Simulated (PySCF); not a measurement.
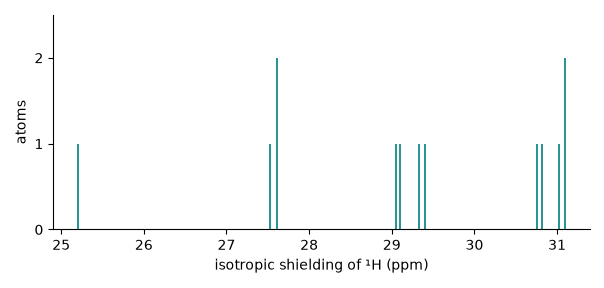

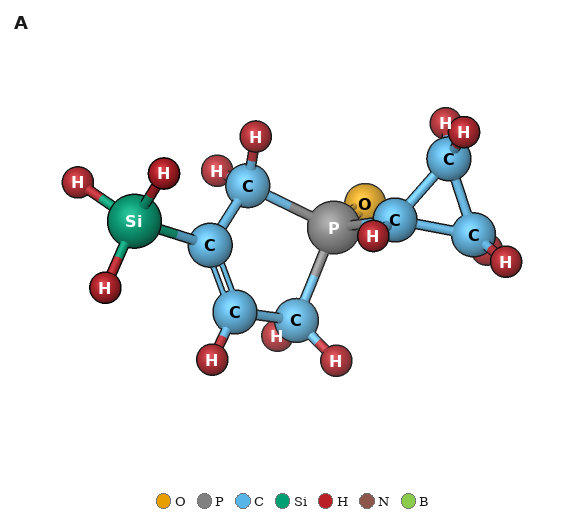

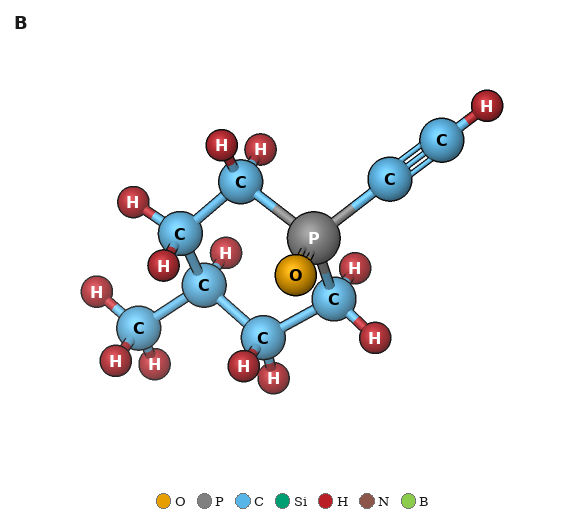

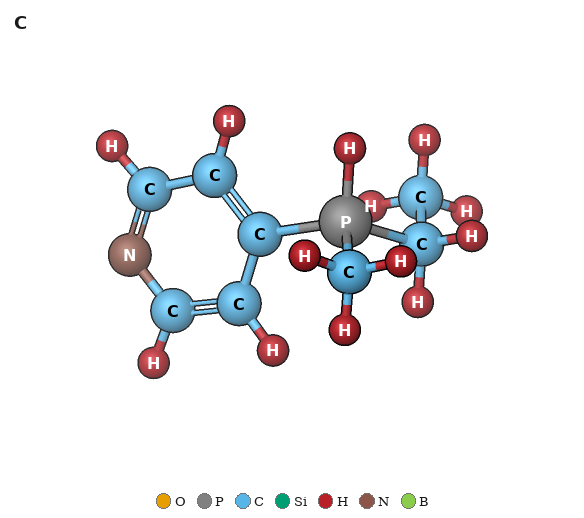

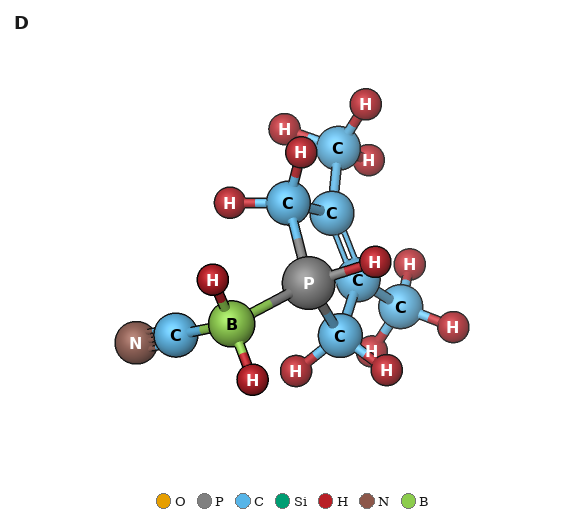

The sticks are computed shieldings of one of the molecules, for one fixed geometry (GFN2-xTB) with near-equal lines merged to their mean. Low shielding means a high chemical shift. Method: GIAO PBE0/pcSseg-1 NMR shielding, non-relativistic, gas phase (PySCF 2.14.0).

**Which molecule gives this pattern?**

A, `O=[P@]1(C2CC2)CC=C([SiH3])C1`. Its 13 H atoms give lines at 25.20, 27.53, 27.61 (2 atoms), 29.05, 29.10, 29.33, 29.41, 30.75, 30.82, 31.02, 31.10 (2 atoms) ppm.

The geometry is semi-empirical. Around B, P, Si such bond lengths and angles can be off by a tenth of an ångström or more and by several degrees, and values that hang on the shape move with them.

Time and hardware: 4 timed runs behind this (PBE0/pcSseg-1 NMR shielding; inputs of 23 atoms) took 2.3 to 3.1 min of wall time each, on one thread (processor not recorded).
